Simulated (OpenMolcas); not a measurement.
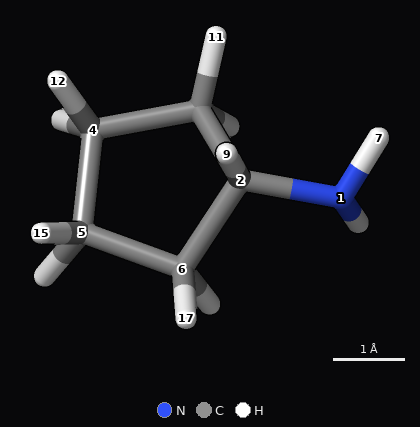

The input geometry (stick view, seen at a tilt; atoms are numbered from 1 in the order of the input). Bond lengths as drawn: C–C 1.53 to 1.54 Å, C–H 1.09 to 1.10 Å, C–N 1.45 Å and H–N 1.01 to 1.02 Å.

Single-point calculation, with input and output: C5H11N (part 1 of 3)

C5H11N, computed with CASSCF/ANO-XS-VDZ, DKH2 (OpenMolcas 26.06).

The geometry comes from this level: GFN2-xTB.

### Input
```
&GATEWAY
  Coord
  17
  bohr
  N      0.11640713    -3.77956563     2.00505611
  C      0.51608420    -1.17017511     1.28784835
  C      1.57616387    -0.69906639    -1.38057721
  C      0.97398374     2.07990816    -1.91126900
  C     -1.30455353     2.74669802    -0.21792322
  C     -1.95571536     0.32945485     1.23162900
  H      1.77484967    -4.74030239     2.00006723
  H     -1.06132688    -4.63580054     0.75483220
  H      1.79584453    -0.34086880     2.68930704
  H      0.58076953    -1.92007513    -2.71672697
  H      3.59102766    -1.10669921    -1.51474777
  H      2.59090900     3.25960749    -1.42409761
  H      0.55714795     2.38778234    -3.90381513
  H     -2.90809953     3.40870688    -1.32620979
  H     -0.79474322     4.24759410     1.09772301
  H     -3.37070449    -0.77017678     0.20975960
  H     -2.67802538     0.70303481     3.11914415
  Basis
  ANO-XS-MB
  Group
  NoSym

&SEWARD
  Relativistic
  R02E00

&RASSCF
  FileOrb
  $CurrDir/step1.ScfOrb
  Alter
  2
  1 22 24
  1 25 31
  Spin
  1
  Nactel
  2 0 0
  Inactive
  23
  Ras2
  2
  OrbListing
  Nothing
>>> COPY $Project.RunFile RUNFIL1
>>> COPY $Project.RasOrb INPORB

&GATEWAY
  Coord
  17
  bohr
  N      0.11640713    -3.77956563     2.00505611
  C      0.51608420    -1.17017511     1.28784835
  C      1.57616387    -0.69906639    -1.38057721
  C      0.97398374     2.07990816    -1.91126900
  C     -1.30455353     2.74669802    -0.21792322
  C     -1.95571536     0.32945485     1.23162900
  H      1.77484967    -4.74030239     2.00006723
  H     -1.06132688    -4.63580054     0.75483220
  H      1.79584453    -0.34086880     2.68930704
  H      0.58076953    -1.92007513    -2.71672697
  H      3.59102766    -1.10669921    -1.51474777
  H      2.59090900     3.25960749    -1.42409761
  H      0.55714795     2.38778234    -3.90381513
  H     -2.90809953     3.40870688    -1.32620979
  H     -0.79474322     4.24759410     1.09772301
  H     -3.37070449    -0.77017678     0.20975960
  H     -2.67802538     0.70303481     3.11914415
  Basis
  ANO-XS-VDZ
  Group
  NoSym
  RICD

&SEWARD
  Relativistic
  R02E00
>>> COPY $Project.RunFile RUNFIL2

&EXPBAS

&RASSCF
  FileOrb
  $Project.ExpOrb
  Spin
  1
  Nactel
  2 0 0
  Inactive
  23
  Ras2
  2
  OrbListing
  Nothing
  OrbAppear
  Compact
```

Run as:
```bash
export MOLCAS_MEM=1860
pymolcas step2.input > step2.log
```

### What the program printed
```
--- Start Module: gateway ---

                                              &GATEWAY

                       available to each process: 1.9 GB of memory, 1 thread

++    Symmetry information:
      ---------------------

                    Character Table for C1

                             E
                    a        1  x, y, xy, Rz, z, xz, Ry, yz, Rx, I
--

++    Basis set information:
      ----------------------

      Basis set label: N.ANO-XS...2S1P.

      Electronic valence basis set:
      ------------------
      Associated Effective Charge   7.000000 au
      Associated Actual Charge      7.000000 au
      Nuclear Model: Finite nucleus - Gaussian distribution
        Gaussian exponent, Xi/bohr**(-2):  6.28656E+08

      Shell  nPrim  nBasis  Cartesian Spherical Contaminant
         s       8       2        X
         p       4       1        X

      Basis set label: C.ANO-XS...2S1P.

      Electronic valence basis set:
      ------------------
      Associated Effective Charge   6.000000 au
      Associated Actual Charge      6.000000 au
      Nuclear Model: Finite nucleus - Gaussian distribution
        Gaussian exponent, Xi/bohr**(-2):  6.80775E+08

      Shell  nPrim  nBasis  Cartesian Spherical Contaminant
         s       8       2        X
         p       4       1        X

      Basis set label: H.ANO-XS...1S.

      Electronic valence basis set:
      ------------------
      Associated Effective Charge   1.000000 au
      Associated Actual Charge      1.000000 au
      Nuclear Model: Finite nucleus - Gaussian distribution
        Gaussian exponent, Xi/bohr**(-2):  2.12482E+09

      Shell  nPrim  nBasis  Cartesian Spherical Contaminant
         s       4       1        X
--

++    Molecular structure info:
      -------------------------

                    ************************************************
                    **** Cartesian Coordinates / bohr, angstrom ****
                    ************************************************

     Center  Label                x              y              z                     x              y              z
        1      N1               0.116407      -3.779566       2.005056              0.061600      -2.000060       1.061030
        2      C2               0.516084      -1.170175       1.287848              0.273100      -0.619230       0.681500
        3      C3               1.576164      -0.699066      -1.380577              0.834070      -0.369930      -0.730570
        4      C4               0.973984       2.079908      -1.911269              0.515410       1.100640      -1.011400
        5      C5              -1.304554       2.746698      -0.217923             -0.690340       1.453490      -0.115320
        6      C6              -1.955715       0.329455       1.231629             -1.034920       0.174340       0.651750
        7      H7               1.774850      -4.740302       2.000067              0.939210      -2.508460       1.058390
        8      H8              -1.061327      -4.635801       0.754832             -0.561630      -2.453160       0.399440
        9      H9               1.795845      -0.340869       2.689307              0.950320      -0.180380       1.423120
       10      H10              0.580770      -1.920075      -2.716727              0.307330      -1.016060      -1.437630
       11      H11              3.591028      -1.106699      -1.514748              1.900290      -0.585640      -0.801570
       12      H12              2.590909       3.259607      -1.424098              1.371050       1.724910      -0.753600
       13      H13              0.557148       2.387782      -3.903815              0.294830       1.263560      -2.065810
       14      H14             -2.908100       3.408707      -1.326210             -1.538900       1.803810      -0.701800
       15      H15             -0.794743       4.247594       1.097723             -0.420560       2.247730       0.580890
       16      H16             -3.370704      -0.770177       0.209760             -1.783700      -0.407560       0.111000
       17      H17             -2.678025       0.703035       3.119144             -1.417150       0.372030       1.650580

                    *************************************************
                    **** InterNuclear Distances / bohr, angstrom ****
                    *************************************************

     Atom centers         bohr        angstrom
    7 H7        1 N1      1.916630        1.014237
    8 H8        1 N1      1.919181        1.015587
   17 H17       6 C6      2.055239        1.087586
   14 H14       5 C5      2.058620        1.089375
   13 H13       4 C4      2.058829        1.089486
   12 H12       4 C4      2.059969        1.090089
   15 H15       5 C5
   11 H11       3 C3      2.060059        1.090136
   16 H16       6 C6      2.062911        1.091645
   10 H10       3 C3      2.065664        1.093102
    9 H9        2 C2      2.071140        1.096000
    2 C2        1 N1      2.735516        1.447573
    6 C6        2 C2      2.891685        1.530214
    4 C4        3 C3      2.892569        1.530681
    6 C6        5 C5      2.892798        1.530803
    3 C3        2 C2      2.909675        1.539734
    5 C5        4 C4      2.916121        1.543145
    8 H8        7 H7      3.099263        1.640059
   13 H13      12 H12     3.323441        1.758689
   15 H15      14 H14     3.323471        1.758705
   17 H17      16 H16     3.333868        1.764207
   11 H11      10 H10     3.341854        1.768433
    8 H8        2 C2      3.844853        2.034608
    7 H7        2 C2      3.851955        2.038367
    9 H9        1 N1      3.887589        2.057223
   16 H16       2 C2      4.053320        2.144924
   10 H10       2 C2      4.074697        2.156237
    9 H9        6 C6      4.080240        2.159170
   12 H12       3 C3      4.086894        2.162691
   15 H15       6 C6      4.088716        2.163656
    9 H9        3 C3      4.091518        2.165138
   10 H10       4 C4      4.099176        2.169191
   16 H16       5 C5      4.101256        2.170291
   15 H15       4 C4      4.108685        2.174222
   12 H12       5 C5      4.110056        2.174948
   14 H14       6 C6      4.114774        2.177445
   13 H13       3 C3      4.115065        2.177599
   17 H17       2 C2      4.130968        2.186014
   11 H11       4 C4      4.142537        2.192136
   14 H14       4 C4      4.144704        2.193283
   13 H13       5 C5      4.144943        2.193409
   17 H17       5 C5      4.147168        2.194587
   11 H11       2 C2      4.160992        2.201902
   15 H15      12 H12     4.335705        2.294356
   14 H14      13 H13     4.437823        2.348395
    9 H9        7 H7      4.453146        2.356503
   13 H13      10 H10     4.468487        2.364621
   16 H16      14 H14     4.476190        2.368698
   12 H12      11 H11     4.480300        2.370873
   17 H17      15 H15     4.494085        2.378167
    6 C6        3 C3      4.511723        2.387501
   16 H16       8 H8      4.535788        2.400236
    5 C5        2 C2      4.574272        2.420601
    4 C4        2 C2      4.583346        2.425403
   17 H17       9 H9      4.614110        2.441682
   11 H11       9 H9      4.635003        2.452738
    5 C5        3 C3      4.639352        2.455039
    6 C6        4 C4      4.639508        2.455122
    6 C6        1 N1      4.666469        2.469389
   10 H10       8 H8      4.703548        2.489011
    3 C3        1 N1      4.804464        2.542413
   16 H16       1 N1      4.943628        2.616055
   16 H16      10 H10     5.049825        2.672253
    8 H8        6 C6      5.067645        2.681682
   10 H10       1 N1      5.095937        2.696654
   16 H16       3 C3      5.196704        2.749977
    8 H8        3 C3      5.197519        2.750409
   10 H10       6 C6      5.204196        2.753942
   13 H13      11 H11     5.208020        2.755965
   17 H17      14 H14     5.209104        2.756539
    9 H9        5 C5      5.253335        2.779945
    9 H9        4 C4      5.263166        2.785147
    7 H7        3 C3      5.272554        2.790115
   11 H11       7 H7      5.371731        2.842598
   17 H17       1 N1      5.398495        2.856761
   14 H14      12 H12     5.501900        2.911480
   15 H15       9 H9      5.504387        2.912796
   15 H15      13 H13     5.504716        2.912970
    9 H9        8 H8      5.509270        2.915380
   12 H12       9 H9      5.524098        2.923227
   15 H15       2 C2      5.577333        2.951397
   12 H12       2 C2      5.593078        2.959729
   16 H16       4 C4      5.612313        2.969908
   10 H10       5 C5      5.619362        2.973639
   11 H11       1 N1      5.621941        2.975003
   10 H10       7 H7      5.623847        2.976012
--

            Nuclear Potential Energy            255.45451779 au

--- Stop Module: gateway /rc=_RC_ALL_IS_WELL_ ---

--- Start Module: seward ---

                                              &SEWARD

                       available to each process: 1.9 GB of memory, 1 thread

               SEWARD will generate:
                  Multipole Moment integrals up to order  2
                  Kinetic Energy integrals
                  Nuclear Attraction integrals (finite nuclei - Gaussian type)
                  One-Electron Hamiltonian integrals
                  Velocity integrals
                  Relativistic Douglas-Kroll-Hess integrals:
                    - Parametrization         : EXP
                    - DKH order of Hamiltonian: 2
                    - DKH order of Properties : 0
                         - multipole moment operators
                         - electric potential operators
                         - contact operators
                  Orbital angular momentum around ( -0.0073  -0.1526   0.1783 )
                  Velocity quadrupole around ( -0.0073  -0.1526   0.1783 )
                  Two-Electron Repulsion integrals

                   Integrals are discarded if absolute value <: 1.00E-14
                   Integral cutoff threshold is set to       <: 1.00E-16

            Nuclear Potential Energy            255.45451779 au

      Basis set specifications :
      Symmetry species         a
      Basis functions           41

--- Stop Module: seward /rc=_RC_ALL_IS_WELL_ ---
--- Module seward spent 1 second ---

--- Start Module: rasscf ---

                                              &RASSCF

                       available to each process: 1.9 GB of memory, 1 thread

      Header of the ONEINT file:
      --------------------------

      OrdInt status: non-squared

      Cartesian coordinates in angstrom:
      -----------------------------------------------------
      No.  Label        X            Y            Z
      -----------------------------------------------------
       1   N1         0.06160000  -2.00006000   1.06103000
       2   C2         0.27310000  -0.61923000   0.68150000
       3   C3         0.83407000  -0.36993000  -0.73057000
       4   C4         0.51541000   1.10064000  -1.01140000
       5   C5        -0.69034000   1.45349000  -0.11532000
       6   C6        -1.03492000   0.17434000   0.65175000
       7   H7         0.93921000  -2.50846000   1.05839000
       8   H8        -0.56163000  -2.45316000   0.39944000
       9   H9         0.95032000  -0.18038000   1.42312000
      10   H10        0.30733000  -1.01606000  -1.43763000
      11   H11        1.90029000  -0.58564000  -0.80157000
      12   H12        1.37105000   1.72491000  -0.75360000
      13   H13        0.29483000   1.26356000  -2.06581000
      14   H14       -1.53890000   1.80381000  -0.70180000
      15   H15       -0.42056000   2.24773000   0.58089000
      16   H16       -1.78370000  -0.40756000   0.11100000
      17   H17       -1.41715000   0.37203000   1.65058000
      -----------------------------------------------------
      Nuclear repulsion energy =  255.45451779

++    Wave function specifications:
      -----------------------------

      Number of closed shell electrons          46
      Number of electrons in active shells       2
      Max number of holes in RAS1 space          0
      Max nr of electrons in RAS3 space          0
      Number of inactive orbitals               23
      Number of active orbitals                  2
      Number of secondary orbitals              16
      Spin quantum number                      0.0
      State symmetry                             1
--

++    Orbital specifications:
      -----------------------

      Symmetry species                           1
                                                 a
      Frozen orbitals                            0
      Inactive orbitals                         23
      Active orbitals                            2
      RAS1 orbitals                              0
      RAS2 orbitals                              2
      RAS3 orbitals                              0
      Secondary orbitals                        16
      Deleted orbitals                           0
      Number of basis functions                 41
--

++    CI expansion specifications:
      ----------------------------

      Number of CSFs                             3
      Number of spin combinations                3
      Number of determinants                     4
      Number of root(s) required                 1
      Root chosen for geometry opt.              1
      CI root used                               1

      highest root included in the CI            1
      max. size of the explicit Hamiltonian      3
--

++    Optimization specifications:
      ----------------------------

      RASSCF algorithm: Conventional
      Maximum number of macro iterations       200
      Maximum number of SX iterations          100
      Threshold for RASSCF energy            1.000E-08
      Threshold for max MO rotation          1.000E-01
      Threshold for max BLB element          1.000E-04
      Level shift parameter                  5.000E-01
      Make Quasi-Newton update
--
```

The OpenMolcas run behind this (17 atoms in its input) took 6.3 s (wall time) on one thread of Arm Neoverse V1. The host was shared with other jobs, which can slow a run.
